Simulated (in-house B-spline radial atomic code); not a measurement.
System: the uranium ion U⁸⁺, configuration [Xe] 4f14 5d10 6s2 6p4 (open shells shared over both j by 2j + 1). Level of theory: Dirac-Hartree-Fock, average of configuration, Fermi nucleus, basis-set limit. Computed with an in-house B-spline radial code.

Wanted: the radial probability densities P² (large components) of 6p3/2, 6p1/2 and 6s.

6s: outer maximum at 1.31 bohr, ⟨r⟩ = 1.38 bohr, 5 nodes, eigenvalue −152.1 eV; 6p1/2: outer maximum at 1.40 bohr, ⟨r⟩ = 1.48 bohr, 4 nodes, eigenvalue −129.2 eV; 6p3/2: outer maximum at 1.54 bohr, ⟨r⟩ = 1.62 bohr, 4 nodes, eigenvalue −116.2 eV.

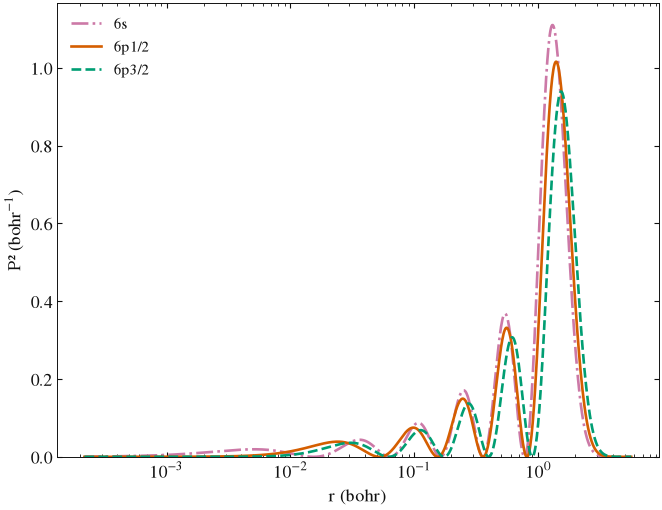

Time and hardware: a run of the calculation behind this took 1.7 s of wall time on one thread (processor not recorded).
